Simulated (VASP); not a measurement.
# How biaxial strain in the (111) plane changes AlN (F-43m)

Wanted: the response of AlN to biaxial strain in the (111) plane, as a table, with a fit that predicts a row left out.

Main program and level: VASP 6.6.1; LDA; plane waves and PAW (Al, N); cell typed or built by script, in the first sound run; inputs show where later runs differ.

### Step 1. The structure

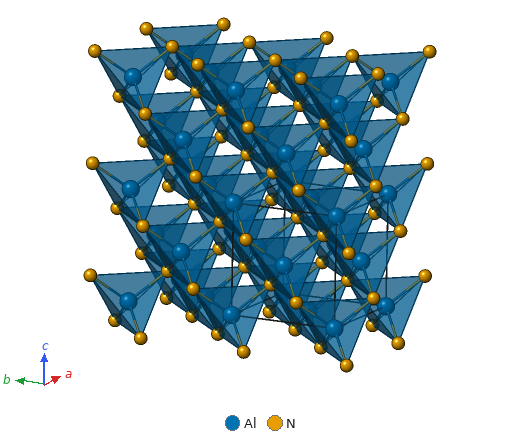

The cell as given, from a free direction (aluminium blue, nitrogen orange). 1×2×2 cells are drawn. This picture shows the conventional cell, with its axes. Some periodic images of atoms are drawn too.

### Step 2. Relax the crystal, LDA

The series starts from the cell that this level prefers, so that zero strain is near zero stress.

This step took 2 runs in a row; the last is shown.

Level: LDA; plane waves and PAW (Al, N); cell typed or built by script.

The input, INCAR:

```
SYSTEM = AlN
PREC = Accurate
ENCUT = 600
EDIFF = 1E-07
NELM = 120
ISMEAR = 0
SIGMA = 0.02
LREAL = .FALSE.
ALGO = Normal
GGA = CA
NBANDS = 10
LASPH = .TRUE.
LORBIT = 11
LWAVE = .FALSE.
LCHARG = .FALSE.
KPAR = 16
IBRION = 2
NSW = 40
ISIF = 3
EDIFFG = -0.005
POTIM = 0.4
```

The input, POSCAR:

```
AlN
1.0
    0.0000000000      2.1729629977      2.1729629977
    2.1729629977      0.0000000000      2.1729629977
    2.1729629977      2.1729629977      0.0000000000
Al N
1 1
Direct
    0.0000000000      0.0000000000      0.0000000000
    0.2500000000      0.2500000000      0.2500000000
```

The input, KPOINTS:

```
Automatic mesh
0
Gamma
12 12 12
0 0 0
```

Potentials, in the order of the species: Al and N (LDA family, release 64).

The run is started by

```console
> mpirun -np 16 vasp_std
```

Output:

```text
[banner, memory and clock lines left out]
running   16 mpi-ranks, on    1 nodes
[...]
|                                                                             |
|           W    W    AA    RRRRR   N    N  II  N    N   GGGG   !!!           |
|           W    W   A  A   R    R  NN   N  II  NN   N  G    G  !!!           |
|           W    W  A    A  R    R  N N  N  II  N N  N  G       !!!           |
|           W WW W  AAAAAA  RRRRR   N  N N  II  N  N N  G  GGG   !            |
|           WW  WW  A    A  R   R   N   NN  II  N   NN  G    G                |
|           W    W  A    A  R    R  N    N  II  N    N   GGGG   !!!           |
|                                                                             |
|     For optimal performance we recommend to set                             |
|       NCORE = 2 up to number-of-cores-per-socket                            |
|     NCORE specifies how many cores store one orbital (NPAR=cpu/NCORE).      |
|     This setting can greatly improve the performance of VASP for DFT.       |
[...]
|     Unfortunately you need to use the default for GW and RPA                |
|     calculations (for HF NCORE is supported but not extensively tested      |
|     yet).                                                                   |
|                                                                             |

 LDA part: xc-table for (Slater(with rela. corr.)+CA(PZ))
 , standard interpolation
 POSCAR, INCAR and KPOINTS ok, starting setup
[...]
entering main loop
       N       E                     dE             d eps       ncg     rms          rms(c)
DAV:   1     0.121295161562E+02    0.12130E+02   -0.44324E+03  1456   0.769E+02
DAV:   2    -0.180827623717E+02   -0.30212E+02   -0.29360E+02  1794   0.139E+02
DAV:   3    -0.189339140754E+02   -0.85115E+00   -0.85003E+00  1774   0.232E+01
DAV:   4    -0.189373993829E+02   -0.34853E-02   -0.34851E-02  1628   0.172E+00
[...]
DAV:  10    -0.163761952242E+02   -0.19680E-04   -0.63420E-05  1566   0.609E-02    0.412E-02
DAV:  11    -0.163761938755E+02    0.13486E-05   -0.13174E-06  1622   0.881E-03    0.811E-03
DAV:  12    -0.163761938750E+02    0.55468E-09   -0.33902E-08   886   0.159E-03
   1 F= -.16376194E+02 E0= -.16376194E+02  d E =-.163762E+02
[...]
reached required accuracy - stopping structural energy minimisation
```

Wall time 3.8 s (16 MPI ranks of Intel Xeon 6975P-C (Granite Rapids), shared host); peak memory 2.3 GiB; 33 s of CPU time.

Lines that name or quote the potential files are left out of all logs, and their timing lines are given in words.

From OUTCAR (step 2):

```text
  Total        0.0012619      0.0012619      0.0012619      0.0000000      0.0000000      0.0000000
  in kB        0.0985223      0.0985223      0.0985223      0.0000000      0.0000000      0.0000000
  external PRESSURE =       0.0985223 kB  Pullay stress =       0.0000000 kB

 POSITION                                       TOTAL-FORCE (eV/Angst)
 -----------------------------------------------------------------------------------
      0.00000      0.00000      0.00000        -0.000000     -0.000000     -0.000000
      1.08648      1.08648      1.08648         0.000000      0.000000      0.000000
 -----------------------------------------------------------------------------------
    total drift:                               -0.000000     -0.000000     -0.000000

  FREE ENERGIE OF THE ION-ELECTRON SYSTEM (eV)
  ---------------------------------------------------
  free  energy   TOTEN  =       -16.3761938750 eV

  energy  without entropy=      -16.3761938750  energy(sigma->0) =      -16.37619387

 reached required accuracy - stopping structural energy minimisation

[... 3 further parts left out ...]
[key lines of the parts left out:]
E-fermi :   6.0464
```

Read from the output:

- energy(sigma→0) of the program: -16.3762 eV
- stress, compression positive: 0.01 along [111], 0.01 across it (mean), GPa
- volume: 20.520 Å³
- ionic steps: 1

### Step 3. Strain along the normal, LDA

One member in full: the plane is strained by 1.5 %, and the strain along the normal is moved by secant steps until the normal stress is under 0.012 GPa or five steps are spent; the atoms relax at each step.

This step took 3 runs, each at a new trial strain with the atoms of the one before; the last is shown.

Level: LDA; plane waves and PAW (Al, N); cell typed or built by script.

Changes to INCAR since step 2:

```diff
@@ -15,7 +15,7 @@
 LCHARG = .FALSE.
-KPAR = 16
-IBRION = 2
-NSW = 40
-ISIF = 3
-EDIFFG = -0.005
-POTIM = 0.4
+KPAR = 4
+IBRION = 1
+NSW = 25
+ISIF = 2
+EDIFFG = -0.004
+POTIM = 0.3
```

The input, POSCAR:

```
AlN
1.0
   -0.0296661170      2.1758913260      2.1758913260
    2.1758913260     -0.0296661170      2.1758913260
    2.1758913260      2.1758913260     -0.0296661170
Al N
1 1
Direct
    0.9991108018      0.9991108018      0.9991108018
    0.2508891982      0.2508891982      0.2508891982
```

KPOINTS is that of step 2.

The run is started by

```console
> mpirun -np 4 vasp_std
```

Output:

```text
[banner, memory and clock lines left out]
running    4 mpi-ranks, on    1 nodes
[...]
LDA part: xc-table for (Slater(with rela. corr.)+CA(PZ))
 , standard interpolation
 POSCAR, INCAR and KPOINTS ok, starting setup
[...]
entering main loop
       N       E                     dE             d eps       ncg     rms          rms(c)
DAV:   1     0.114975797054E+02    0.11498E+02   -0.43578E+03  3876   0.763E+02
DAV:   2    -0.179766161854E+02   -0.29474E+02   -0.28061E+02  4604   0.137E+02
DAV:   3    -0.188680152429E+02   -0.89140E+00   -0.89010E+00  4490   0.234E+01
DAV:   4    -0.188718777266E+02   -0.38625E-02   -0.38623E-02  4276   0.182E+00
[...]
DAV:  10    -0.163623574788E+02   -0.19151E-04   -0.76690E-05  4132   0.673E-02    0.411E-02
DAV:  11    -0.163623556554E+02    0.18233E-05   -0.20613E-06  4298   0.119E-02    0.707E-03
DAV:  12    -0.163623556523E+02    0.30957E-08   -0.12775E-07  2446   0.295E-03
   1 F= -.16362356E+02 E0= -.16362356E+02  d E =-.163624E+02
 BRION: g(F)=  0.978E-05 g(S)=  0.000E+00
[...]
N       E                     dE             d eps       ncg     rms          rms(c)
DAV:   1    -0.163623615545E+02   -0.58990E-05   -0.63960E-04  3818   0.194E-01    0.440E-03
DAV:   2    -0.163623613810E+02    0.17350E-06   -0.48306E-06  4264   0.204E-02    0.233E-03
DAV:   3    -0.163623611737E+02    0.20727E-06   -0.66373E-07  4316   0.627E-03    0.470E-04
DAV:   4    -0.163623611774E+02   -0.36793E-08   -0.45898E-08  2028   0.174E-03
   2 F= -.16362361E+02 E0= -.16362361E+02  d E =-.552504E-05
 BRION: g(F)=  0.207E-06 g(S)=  0.000E+00 retain N=  1 mean eig= 1.17
 eig:   1.170
 reached required accuracy - stopping structural energy minimisation
```

It took 16 s on 4 MPI ranks; peak memory 0.64 GiB.

From OUTCAR (step 3):

```text
  Total       -0.6399040     -0.6399040     -0.6399040      0.3205090      0.3205090      0.3205090
  in kB      -48.7632027    -48.7632027    -48.7632027     24.4240488     24.4240488     24.4240488
  external PRESSURE =     -48.7632027 kB  Pullay stress =       0.0000000 kB

 POSITION                                       TOTAL-FORCE (eV/Angst)
 -----------------------------------------------------------------------------------
      4.31806      4.31806      4.31806        -0.001092     -0.001092     -0.001092
      1.08459      1.08459      1.08459         0.001092      0.001092      0.001092
 -----------------------------------------------------------------------------------
    total drift:                               -0.000067     -0.000067     -0.000067

  FREE ENERGIE OF THE ION-ELECTRON SYSTEM (eV)
  ---------------------------------------------------
  free  energy   TOTEN  =       -16.3623611774 eV

  energy  without entropy=      -16.3623611774  energy(sigma->0) =      -16.36236118

[... 1 part as in an earlier step ...]

[... 3 further parts left out ...]
[key lines of the parts left out:]
E-fermi :   5.8307
```

This run gave:

```
energy(sigma→0) of the program : -16.3624 eV
stress, compression positive   : 0.01 along [111], -7.32 across it (mean), GPa
ionic steps                    : 2
```

### Step 4. Band edges, HSE06

Short lines in KPOINTS_OPT sample the zone centre along and across the axis, for masses, and the other valleys.

Level: HSE06; plane waves and PAW (Al, N); cell typed or built by script.

The input, INCAR:

```
SYSTEM = AlN
PREC = Accurate
ENCUT = 600
EDIFF = 1E-06
NELM = 100
ISMEAR = 0
SIGMA = 0.02
LREAL = .FALSE.
ALGO = Normal
LHFCALC = .TRUE.
AEXX = 0.25
GGA = PE
HFSCREEN = 0.2
LASPH = .TRUE.
NBANDS = 9
PRECFOCK = Fast
LWAVE = .FALSE.
LCHARG = .FALSE.
KPAR = 4
```

The input, POSCAR:

```
AlN
1.0
   -0.0296661170      2.1758913260      2.1758913260
    2.1758913260     -0.0296661170      2.1758913260
    2.1758913260      2.1758913260     -0.0296661170
Al N
1 1
Direct
    0.9990605504      0.9990605504      0.9990605504
    0.2509394496      0.2509394496      0.2509394496
```

The input, KPOINTS:

```
Automatic mesh
0
Gamma
6 6 6
0 0 0
```

The input, KPOINTS_OPT:

```
Line mode
6
Line-mode
Reciprocal
  0.00000000   0.00000000   0.00000000
  0.01985756   0.01985756   0.01985756

  0.00000000   0.00000000   0.00000000
 -0.01241062   0.01241062  -0.00000000

  0.31000000   0.31000000   0.00000000
  0.50000000   0.50000000   0.00000000

  0.00000000   0.31000000   0.31000000
  0.00000000   0.50000000   0.50000000

  0.45000000   0.45000000   0.45000000
  0.50000000   0.50000000   0.50000000

  0.45000000   0.00000000   0.00000000
  0.50000000   0.00000000   0.00000000

  0.42500000   0.42500000   0.00000000
  0.42476392   0.44231519   0.01731519

  0.50000000   0.50000000   0.50000000
  0.48758938   0.51241062   0.50000000
```

The run is started by

```console
> mpirun -np 4 vasp_std
```

Output:

```text
[banner, memory and clock lines left out]
running    4 mpi-ranks, on    1 nodes
[...]
|                                                                             |
|               ----> ADVICE to this user running VASP <----                  |
|                                                                             |
|     You enforced a specific xc type in the INCAR file but a different       |
|     [... a line on the potential file left out ...]
|     I HOPE YOU KNOW WHAT YOU ARE DOING!                                     |
|                                                                             |

 LDA part: xc-table for (Slater+PW92), standard interpolation
 found WAVECAR, reading the header
 POSCAR, INCAR and KPOINTS ok, starting setup
[...]
reading WAVECAR
 the WAVECAR file was read successfully
 initial charge from wavefunction
 entering main loop
       N       E                     dE             d eps       ncg     rms          rms(c)
DAV:   1    -0.174557218045E+02   -0.17456E+02   -0.10425E+00   579   0.743E+00    0.926E+00
DAV:   2    -0.174565031921E+02   -0.78139E-03   -0.15593E-02   733   0.122E+00    0.601E+00
DAV:   3    -0.174546896500E+02    0.18135E-02   -0.46729E-03   600   0.398E-01    0.361E+00
DAV:   4    -0.174543227859E+02    0.36686E-03   -0.35546E-04   702   0.120E-01    0.213E+00
[...]
DAV:   8    -0.174540590355E+02    0.62469E-05   -0.22986E-06   539   0.136E-02    0.240E-01
DAV:   9    -0.174540571123E+02    0.19232E-05   -0.79507E-07   297   0.851E-03    0.141E-01
DAV:  10    -0.174540567196E+02    0.39277E-06   -0.26917E-07   297   0.568E-03
   1 F= -.17454057E+02 E0= -.17454057E+02  d E =-.193822E-23
 Start KPOINTS_OPT (optional k-point list driver)
k-point batch [1-32\48]
       N       E                     dE             ncg
DAV:   1     0.115140546381E+04   -0.54446E+04      576
DAV:   2     0.452009997698E+02   -0.11062E+04      801
DAV:   3    -0.645214271586E+01   -0.51653E+02      642
DAV:   4    -0.686379864475E+01   -0.41166E+00      704
DAV:   5    -0.686584482717E+01   -0.20462E-02      730
DAV:   6    -0.686586232961E+01   -0.17502E-04      770
DAV:   7    -0.686586251119E+01   -0.18159E-06      658
k-point batch [33-48\48]
       N       E                     dE             ncg
DAV:   1     0.624650057864E+04   -0.49944E+04      288
DAV:   2     0.572444273826E+04   -0.52206E+03      368
DAV:   3     0.569930658275E+04   -0.25136E+02      308
DAV:   4     0.569905243151E+04   -0.25415E+00      329
DAV:   5     0.569905094501E+04   -0.14865E-02      337
DAV:   6     0.569905092618E+04   -0.18829E-04      345
DAV:   7     0.569905092588E+04   -0.29860E-06      306
```

It took 2.5 min on 4 MPI ranks; peak memory 1.1 GiB.

From OUTCAR (step 4):

```text
  LATTYP: Found a trigonal (rhomboedric) cell.
 ALAT       =     3.0773180212
 COS(alpha) =     0.4863207931

 Subroutine GETGRP returns: Found  6 space group operations
 (whereof  6 operations were pure point group operations)

The static configuration has the point symmetry C_3v.

 Found     32 irreducible k-points:

   k-points           NKPTS =     32   k-points in BZ     NKDIM =    216   number of bands    NBANDS=      9

   dimension x,y,z NGX =    28 NGY =   28 NGZ =   28
   dimension x,y,z NGXF=    56 NGYF=   56 NGZF=   56

   ENCUT  =  600.0 eV  44.10 Ry    6.64 a.u.   6.15  6.15  6.15*2*pi/ulx,y,z

   NELECT =       8.0000    total number of electrons

  exchange ACFDT corr.  =         0.00000000  see jH, gK, PRB 81, 115126

 E-fermi :   5.1997

 k-point     1 :       0.0000    0.0000    0.0000
  band No.  band energies     occupation
      1     -11.4718      2.00000
      2       4.9025      2.00000
      3       4.9025      2.00000
      4       5.0659      2.00000
      5      10.4246      0.00000
      6      18.9201      0.00000
      7      18.9201      0.00000
      8      19.4863      0.00000
      9      24.4427      0.00000

 k-point     2 :       0.1667    0.0000    0.0000
  band No.  band energies     occupation
      1     -11.0550      2.00000
      2       2.9517      2.00000
      3       4.7693      2.00000
      4       4.8979      2.00000
      5      11.9329      0.00000
      6      18.1214      0.00000
      7      19.1619      0.00000
      8      19.5628      0.00000
      9      22.4517      0.00000

 POSITION                                       TOTAL-FORCE (eV/Angst)
 -----------------------------------------------------------------------------------
      4.31806      4.31806      4.31806         0.004780      0.004780      0.004780
      1.08459      1.08459      1.08459        -0.004780     -0.004780     -0.004780
 -----------------------------------------------------------------------------------
    total drift:                               -0.000065     -0.000065     -0.000065

  FREE ENERGIE OF THE ION-ELECTRON SYSTEM (eV)
  ---------------------------------------------------
  free  energy   TOTEN  =       -17.4540567196 eV

  energy  without entropy=      -17.4540567196  energy(sigma->0) =      -17.45405672

[... 1 part as in an earlier step ...]

[... 7 further parts left out ...]
```

This run gave:

* energy(sigma→0) of the program: -17.4541 eV

### Step 5. All members

Hybrid runs start from orbitals of a short LDA run, not shown.

Runs beyond LDA use the data sets made with LDA; this shifts their levels slightly, and their total energies have another zero.

The other members went through these steps as far as the tables show, with the same cutoff and, step by step, the same mesh; 49 runs are not shown. The session took 2.0 core hours (wall time by ranks) on a shared machine.

```tsv
in-plane strain (%)	strain along the normal (%)	in-plane stress, tension positive (GPa)	energy above the unstrained row (meV/atom)	gap on the mesh, LDA (eV)
-2.000	0.760	-11.120	14.173	3.136
-1.500	0.569	-8.193	7.966	3.164
-1.000	0.379	-5.367	3.572	3.189
-0.500	0.186	-2.650	0.933	3.212
0	0.000	-0.010	0.000	3.230
0.500	-0.180	2.538	0.718	3.187
1.000	-0.366	4.971	3.038	3.142
1.500	-0.548	7.319	6.916	3.099
2.000	-0.728	9.578	12.295	3.056
```

Slopes at zero strain, from cubics through all rows: strain ratio -0.371, stress over strain 517 GPa.

Band edges at HSE06, counted from the valence-band top at Γ, with one row partly withheld:

```tsv
in-plane strain (%)	gap (eV)	conduction band at Γ (eV)	Δ or X valley along z (eV)	Δ or X valley along x (eV)	L valley along [111] (eV)	L valley along [-111] (eV)	second valence level below the top (eV)	third valence level below the top (eV)
-2.000	4.517	5.927	4.517	4.517	9.517	9.173	0.000	0.269
-1.500	4.541	5.882	4.541	4.541	9.396	9.143	0.000	0.196
-1.000	4.561	5.833	4.561	4.561	9.274	9.109	0.000	0.127
-0.500	4.579	5.779	4.579	4.579	9.154	9.073	0.000	0.061
0	4.592	5.721	4.592	4.592	9.033	9.033	0.000	0.000
0.500	4.545	5.600	4.545	4.545	?	8.932	0.057	0.057
1.000	4.497	5.479	4.497	4.497	8.681	8.832	0.113	0.113
1.500	4.450	5.359	4.450	4.450	8.511	8.733	0.163	0.163
2.000	4.404	5.239	4.404	4.404	8.345	8.636	0.211	0.211
```

Conduction masses, in electron masses:

```tsv
in-plane strain (%)	conduction mass at Γ, along the axis	conduction mass at Γ, across it
-2.000	0.282	0.319
-1.500	0.287	0.310
-1.000	0.290	0.310
-0.500	0.294	0.303
0	0.297	0.297
0.500	0.297	0.290
1.000	0.300	0.283
1.500	0.303	0.281
2.000	0.304	0.276
```

### Step 6. Fit and prediction

The quantity to fit is the splitting of the L valleys ([111] less [-111]) at HSE06: 0.344, 0.253, 0.165, 0.081, 0.000, -0.151, -0.223, -0.291 eV in the rows shown.

A least-squares parabola through the 8 rows shown, with d the strain along the axis less the strain across it, in %: E = 0.003267 d² + 0.1155 d − 2.97e-5 (eV), r.m.s. residual 3.4e-4 eV.

At d = -0.6799 this predicts -0.0771 eV.

### Step 7. The withheld row

The calculation gives -0.0770 eV, so the prediction is 0.0001 eV too low.

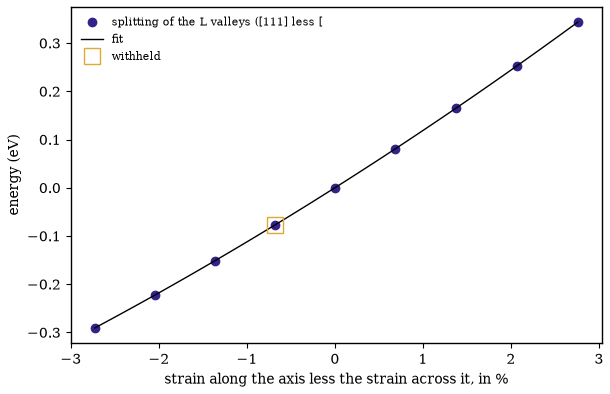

The rows, the fit and the withheld row.

The splitting is Ξu times 8/9 of d, with d as a fraction, so the linear term gives Ξu = 13.0 eV.

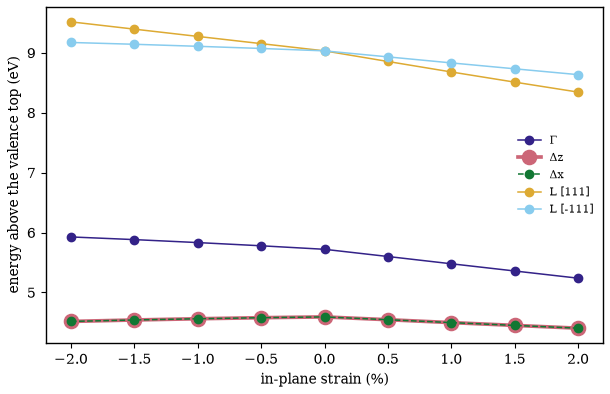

Conduction valleys at HSE06.

### Step 8. Results

| Property | Result |
| --- | --- |
| ratio of normal to in-plane strain | -0.371 |
| biaxial modulus | 517 GPa |
| gap of the unstrained cell, HSE06 | 4.59 eV |
| shear deformation potential Ξu of the L valleys | 13.0 eV |
| error of the predicted row | -0.1 meV |

In words: As a check, the curvature of the energy gives 516 GPa for the same modulus (energy per volume = M × strain²), 0 % from the slope of the stress. The energy also has a linear term worth 0.16 GPa that the stress column lacks, a mark of the finite basis. At HSE06 the lowest conduction valley is Δ or X throughout, and the gap runs between 4.40 and 4.59 eV. Hole masses are left out throughout, since the top bands are degenerate or cross in many series; of conduction masses, those of the Γ, L and (for Si and Ge under (001) strain) Δ valleys are kept where they change by under an eighth between rows. HSE06 ran on a coarser mesh than the semilocal levels. Spin-orbit coupling is left out at HSE06, so the valence splittings there lack it. Δ or X levels are the lowest on their line, refined by a parabola unless they lie at X; the gap is read from all points sampled and can differ from the lowest valley by some meV, or by tens of meV where strain moves the valence top off Γ. Temperature, zero-point motion and excitons are left out.

[Lines on the potential files, build, host, timing and source positions are cut from VASP's logs without a mark.]

[Logs are printed without paths, hosts, clocks, repeated set-up lines and the standing remarks that a program may print on its own settings, such as how far it seeks lower states.]

[Hosts, paths, dates, database ids (printed as entryN), source tags and the programs' standing remarks are cut or masked in the printed files.]

[In band tables of VASP the shares of atoms and orbitals are scaled to a sum of 1 inside the atoms' spheres.]
